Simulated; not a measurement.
# FH3O3Zr: molecular dynamics, part 2 of 2

Aim: follow the molecule's vibrations and see whether its bonds hold. The start is relaxed first. Runs: 150 steps of 0.25 fs under a Nosé-Hoover thermostat at 200 K; 150 steps of 0.5 fs at constant energy, with velocities drawn for 400 K.

RKS PBE/def2-SVP. Earlier steps stand in the parts before.

### 9 The trajectory

One step in 8; energies are changes from step 0:

| time (fs) | T (K) | potential energy change (meV/atom) | total energy change (meV/atom) |
| --- | --- | --- | --- |
| 0.0 | 400 | 0.0 | 0.00 |
| 4.0 | 373 | 2.7 | 0.05 |
| 8.0 | 334 | 6.4 | 0.06 |
| 12.0 | 281 | 11.7 | 0.15 |
| 16.0 | 249 | 14.8 | 0.21 |
| 20.0 | 215 | 18.2 | 0.25 |
| 24.0 | 175 | 22.1 | 0.31 |
| 28.0 | 133 | 26.2 | 0.30 |
| 32.0 | 104 | 29.0 | 0.26 |
| 36.0 | 98 | 29.5 | 0.23 |
| 40.0 | 124 | 26.9 | 0.12 |
| 44.0 | 150 | 24.3 | 0.08 |
| 48.0 | 162 | 23.1 | 0.04 |
| 52.0 | 153 | 24.0 | 0.01 |
| 56.0 | 124 | 26.9 | 0.07 |
| 60.0 | 117 | 27.5 | 0.09 |
| 64.0 | 113 | 28.0 | 0.18 |
| 68.0 | 125 | 26.9 | 0.24 |
| 72.0 | 120 | 27.4 | 0.29 |
| 75.0 | 164 | 23.0 | 0.16 |

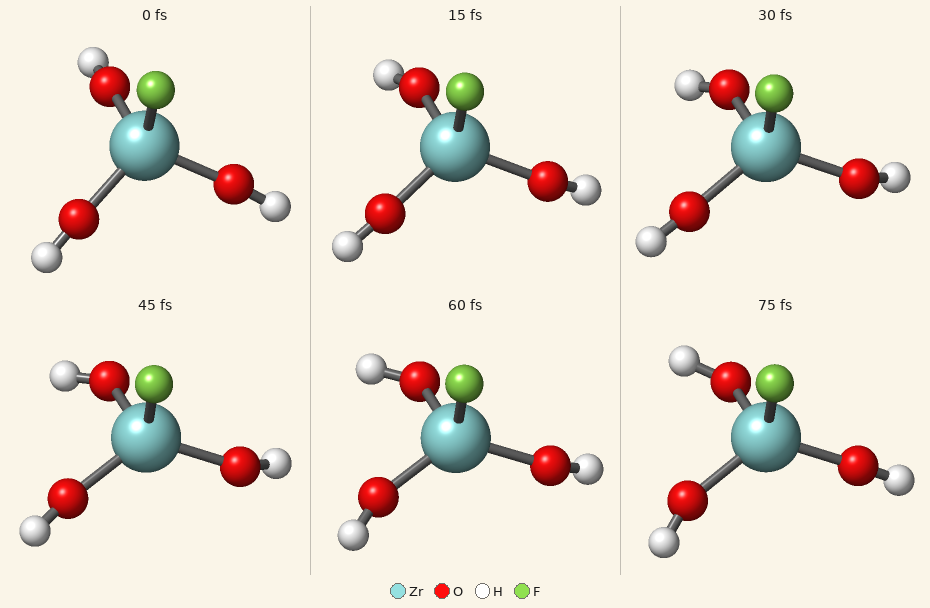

The system at six times, viewed from a chosen angle. Sticks join atoms within a bonding distance in each frame.

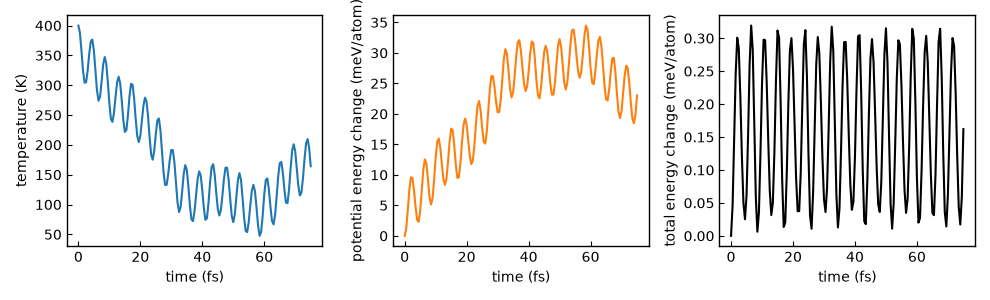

Time series of the run, each on its own scale.

### 10 Snapshots as a file

Extended XYZ, with forces in eV/Å:

```xyz
8
time_fs=9.5 T=306 dE=0.0740
Zr   -0.192   -0.112    0.096   -0.094   -0.077   -1.435
O    -0.194    0.152    1.973   -0.061    0.005    0.738
H    -0.272    0.327    2.915   -0.013    0.002    0.248
F     1.654    0.011   -0.486   -0.148    0.002    0.032
O    -1.204    1.335   -0.732    0.885   -1.100    0.343
H    -1.827    2.033   -0.876   -0.689    0.807   -0.187
O    -0.888   -1.841   -0.501   -0.616   -0.528   -0.235
H    -1.469   -2.553   -0.873    0.737    0.889    0.497
8
time_fs=19.0 T=215 dE=0.1457
Zr   -0.197   -0.125    0.094    0.086    0.154   -0.668
O    -0.173    0.226    1.980   -0.122   -0.175    0.075
H    -0.181    0.460    2.911   -0.007    0.001    0.308
F     1.653    0.007   -0.462   -0.129   -0.001   -0.045
O    -1.211    1.329   -0.715    1.189   -1.571    0.007
H    -1.813    2.046   -0.664   -1.065    1.338    0.038
O    -0.876   -1.849   -0.546   -1.193   -0.782   -0.702
H    -1.538   -2.417   -1.053    1.241    1.036    0.987
8
time_fs=28.0 T=133 dE=0.2098
Zr   -0.200   -0.136    0.087    0.356    0.498    0.852
O    -0.159    0.290    2.004   -0.189   -0.427   -0.877
H    -0.099    0.534    2.932    0.003   -0.028    0.244
F     1.647    0.003   -0.440    0.050    0.002   -0.173
O    -1.216    1.314   -0.695    0.883   -1.373   -0.465
H    -1.757    2.054   -0.498   -0.983    1.432    0.279
O    -0.866   -1.844   -0.579   -1.461   -0.898   -1.034
H    -1.560   -2.290   -1.166    1.341    0.795    1.174
8
time_fs=37.5 T=89 dE=0.2431
Zr   -0.201   -0.143    0.087    0.356    0.570    1.205
O    -0.152    0.340    2.001   -0.190   -0.482   -0.874
H    -0.024    0.531    2.936   -0.006   -0.069    0.127
F     1.643   -0.001   -0.426    0.222    0.012   -0.245
O    -1.228    1.300   -0.681    0.397   -0.909   -0.616
H    -1.664    2.085   -0.383   -0.598    1.141    0.314
O    -0.862   -1.837   -0.609   -1.468   -0.881   -1.103
H    -1.562   -2.219   -1.231    1.287    0.619    1.192
8
time_fs=47.0 T=143 dE=0.1999
Zr   -0.198   -0.146    0.097    0.033    0.311   -0.122
O    -0.155    0.366    1.964   -0.067   -0.332    0.223
H     0.027    0.445    2.910   -0.057   -0.041   -0.003
F     1.648   -0.005   -0.422    0.161    0.016   -0.181
O    -1.251    1.295   -0.678    0.131   -0.367   -0.274
H    -1.554    2.144   -0.341   -0.154    0.421    0.085
O    -0.868   -1.836   -0.636   -0.961   -0.475   -0.591
H    -1.552   -2.233   -1.245    0.914    0.466    0.863
8
time_fs=56.0 T=124 dE=0.2149
Zr   -0.195   -0.146    0.105   -0.161    0.098   -1.478
O    -0.161    0.374    1.938    0.036   -0.226    1.143
H     0.032    0.331    2.886   -0.086    0.053   -0.018
F     1.659   -0.007   -0.425   -0.064    0.012   -0.060
O    -1.275    1.294   -0.682    0.256   -0.319   -0.045
H    -1.444    2.192   -0.363   -0.062    0.150    0.009
O    -0.876   -1.831   -0.651   -0.605   -0.221   -0.182
H    -1.536   -2.308   -1.213    0.687    0.454    0.631
8
time_fs=65.5 T=171 dE=0.1775
Zr   -0.193   -0.145    0.102   -0.010    0.287   -0.901
O    -0.167    0.369    1.961    0.041   -0.390    0.713
H    -0.018    0.248    2.913   -0.088    0.092   -0.181
F     1.668   -0.009   -0.432   -0.236    0.014   -0.005
O    -1.289    1.285   -0.685    0.241    0.440    0.156
H    -1.352    2.233   -0.427   -0.011   -0.604   -0.181
O    -0.883   -1.813   -0.648    0.159    0.309    0.448
H    -1.485   -2.404   -1.113   -0.097   -0.148   -0.048
8
time_fs=75.0 T=164 dE=0.1842
Zr   -0.192   -0.141    0.091    0.254    0.580    0.709
O    -0.172    0.344    2.007   -0.016   -0.546   -0.331
H    -0.114    0.219    2.970   -0.044    0.057   -0.315
F     1.667   -0.011   -0.439   -0.153    0.034   -0.057
O    -1.288    1.270   -0.689    0.096    1.277    0.036
H    -1.304    2.253   -0.521   -0.042   -1.174   -0.208
O    -0.890   -1.788   -0.628    0.753    1.017    0.741
H    -1.399   -2.499   -0.967   -0.848   -1.244   -0.574
```

On run 2: The temperature starts at 400 K and averages 123 K in the second half, where it ranges from 48 to 210 K. The total energy strays from its start by at most 0.32 meV/atom, 1.8 % of the mean kinetic energy, which is good for a step of 0.5 fs. The bonds all hold.

### 11 Outcome

What follows sums up all 2 parts.

```
                                     quantity                                    value
                      relaxation of the start                  9 moves, 0.896 eV lower
                                run 1: length                     150 steps of 0.25 fs
      run 1: temperature, first and last step                             200 and 21 K
              run 1: temperature, second half              mean 84 K, from 17 to 127 K
         run 1: potential energy, second half  +12 meV/atom from this run's first step
run 1: largest change of the conserved energy                            0.01 meV/atom
                run 1: bonds formed or broken                                        0
                                run 2: length                      150 steps of 0.5 fs
      run 2: temperature, first and last step                            400 and 164 K
              run 2: temperature, second half             mean 123 K, from 48 to 210 K
         run 2: potential energy, second half  +27 meV/atom from this run's first step
    run 2: largest change of the total energy                            0.32 meV/atom
                run 2: bonds formed or broken                                        0
```

**Reading.** Mean temperatures of the second halves: 84 K, 123 K. No bond formed or broke in any run. 75 fs on 8 atoms is far too short and small for converged averages. The nuclei move classically, without zero-point motion, which matters most for hydrogen.

Wall time of the runs with 8 atoms in the input: PBE/def2-SVP relaxation, 9.1 s; PBE/def2-SVP dynamics (2 runs), 1.9 min each. They ran on 2 threads of AMD EPYC 9R45 (Zen 5). Launch command: `dft run input.yaml --threads 2 --pin off --max-ram 3072MiB --backend cpu --events-out ev --progress --plain --runs-dir out`. This isn't a like-for-like benchmark. The hosts were shared, so the times are rough. The program was a development build.
